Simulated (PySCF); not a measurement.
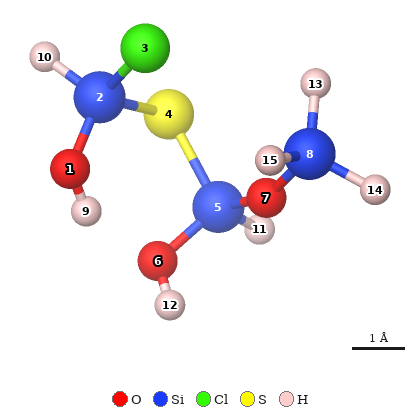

**Figure 1.** The structure (ball-and-stick view, seen at a tilt; atoms are numbered from 1 in the order of the input).

Run report: Si₃H₇SClO₃, NMR shielding calculation

System: Si₃H₇SClO₃, SMILES O[Si@H](O[SiH3])S[Si@@H](O)Cl.
Method: GIAO wB97X-D/6-31G* NMR shielding, non-relativistic, gas phase (PySCF 2.14.0).

The geometry comes from this level: GFN2-xTB. Figures and captions count atoms from 1; the log counts them from 0 in places.

The program's output:
```
coarse grid: 15720 points
cycle   1  E = -1956.6608386991  dE =  1.156e+00  |g| = 1.150e+00  |ddm| = 3.654e+00
cycle   2  E = -1956.6171953882  dE =  4.364e-02  |g| = 1.298e+00  |ddm| = 1.781e+00
cycle   3  E = -1956.9238385626  dE = -3.066e-01  |g| = 9.317e-02  |ddm| = 9.357e-01
cycle   4  E = -1956.9258288875  dE = -1.990e-03  |g| = 4.033e-02  |ddm| = 1.401e-01
cycle   5  E = -1956.9262112814  dE = -3.824e-04  |g| = 1.243e-02  |ddm| = 4.770e-02
cycle   6  E = -1956.9262426220  dE = -3.134e-05  |g| = 3.149e-03  |ddm| = 1.313e-02
cycle   7  E = -1956.9262455731  dE = -2.951e-06  |g| = 6.084e-04  |ddm| = 4.673e-03
final grid: 130504 points
cycle   8  E = -1956.8269519232  dE = -4.191e-05  |g| = 3.970e-03  |ddm| = 2.601e-02
cycle   9  E = -1956.8269546542  dE = -2.731e-06  |g| = 2.962e-03  |ddm| = 9.365e-03
cycle  10  E = -1956.8269567592  dE = -2.105e-06  |g| = 6.298e-04  |ddm| = 3.455e-03
cycle  11  E = -1956.8269568450  dE = -8.585e-08  |g| = 2.091e-04  |ddm| = 7.635e-04
cycle  12  E = -1956.8269568600  dE = -1.501e-08  |g| = 4.279e-05  |ddm| = 3.884e-04
cycle  13  E = -1956.8269568608  dE = -7.453e-10  |g| = 1.460e-05  |ddm| = 8.161e-05
```

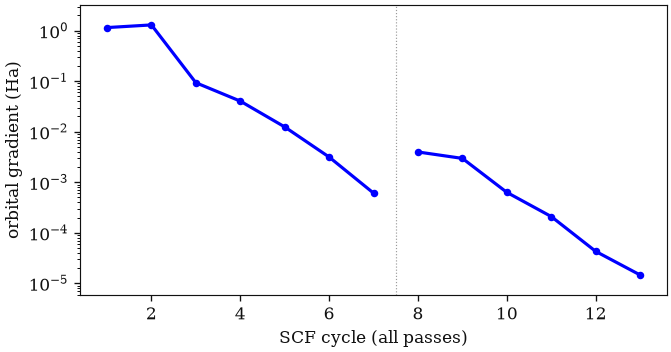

**Figure 2.** Convergence of the self-consistent field: orbital gradient against the SCF cycle. The dotted line marks the change from a coarse to the final integration grid. The first 7 cycles use a coarse grid, the final grid takes over at cycle 8, and the field converges after 13 cycles in all.

```
converged SCF energy = -1956.8269568608

GIAO shielding tensors (ppm)
atom      isotropic    diamagn.    paramagn.     s11        s22        s33       span
  0 O      262.231     395.697    -133.466    223.952    272.881    289.860     65.908
  1 Si     407.097     881.187    -474.090    380.995    400.344    439.951     58.956
  2 Cl     875.528    1150.658    -275.130    763.809    876.029    986.747    222.938
  3 S      694.571    1062.209    -367.638    606.691    668.001    809.021    202.330
  4 Si     426.854     882.417    -455.563    399.333    433.865    447.363     48.030
  5 O      273.747     393.541    -119.794    244.412    281.094    295.735     51.323
  6 O      273.758     398.093    -124.335    231.207    276.263    313.804     82.597
  7 Si     427.649     881.587    -453.938    402.360    405.764    474.822     72.462
  8 H       27.826      30.135      -2.309     16.872     24.770     41.835     24.963
  9 H       26.697      28.651      -1.954     22.533     23.795     33.763     11.231
 10 H       27.088      29.859      -2.770     23.137     23.743     34.386     11.249
 11 H       30.575      28.937       1.637     22.909     24.893     43.923     21.014
 12 H       26.950      31.395      -4.445     23.502     26.502     30.846      7.344
 13 H       27.198      29.154      -1.956     23.108     25.347     33.137     10.029
 14 H       27.007      31.372      -4.365     23.388     26.271     31.362      7.973
```

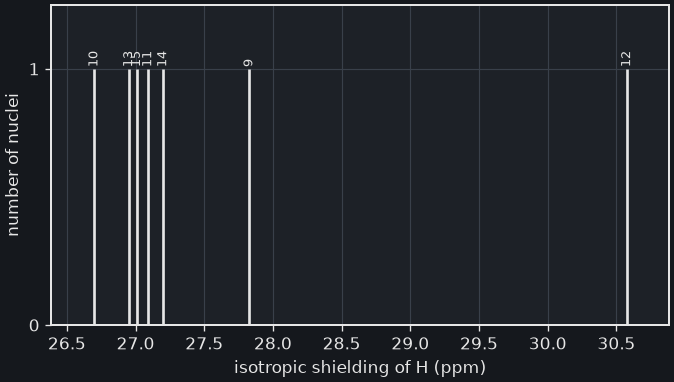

**Figure 3.** Isotropic shieldings of the hydrogen nuclei in this fixed geometry, labelled by atom number; shielding grows to the right, so chemical shift grows to the left. The least shielded is H10 (26.7 ppm), the most shielded H12 (30.6 ppm).

This output came from the following input.

The input:
```
{"job": {"xc": "wB97X-D", "basis": "6-31G*", "kind": "nmr", "pop": false}, "charge": 0, "multiplicity": 1}
O      2.408331    -0.553164     0.174135
Si     1.488506    -0.231884     1.458280
Cl     1.247928     1.754705     1.576997
S     -0.404045    -1.270336     1.320712
Si    -0.810361    -1.206912    -0.765399
O      0.541929    -1.741383    -1.515243
O     -1.099059     0.285578    -1.290757
Si    -1.467808     1.866952    -1.113667
H      2.055722    -1.100812    -0.535488
H      2.103410    -0.760415     2.655664
H     -1.965584    -2.032944    -1.023203
H      0.575975    -1.732933    -2.469251
H     -1.941114     2.085692     0.248340
H     -2.510503     2.070038    -2.117111
H     -0.227741     2.575808    -1.417816
```

The first line tells a small driver script what to run in PySCF; the rest is the geometry in Å.

Launched with:
```bash
OMP_NUM_THREADS=1 python <driver script> task.json out
```

Summary:

| quantity | value |
| --- | --- |
| outcome | converged |
| total energy | −1956.826957 hartree |
| HOMO | −9.49 eV |
| LUMO | 1.98 eV |
| dipole moment | 3.35 D |
| isotropic shielding, O | 262.2 to 273.8 ppm |
| isotropic shielding, Si | 407.1 to 427.6 ppm |
| isotropic shielding, Cl | 875.5 ppm |
| isotropic shielding, S | 694.6 ppm |
| isotropic shielding, H | 26.7 to 30.6 ppm |
| hardware | 1 CPU thread, shared host |
| wall time | 78 s |
| peak memory | 0.84 GiB |

Hardware used: one thread of Intel Xeon at 2.5 GHz. The machine was shared with other jobs.
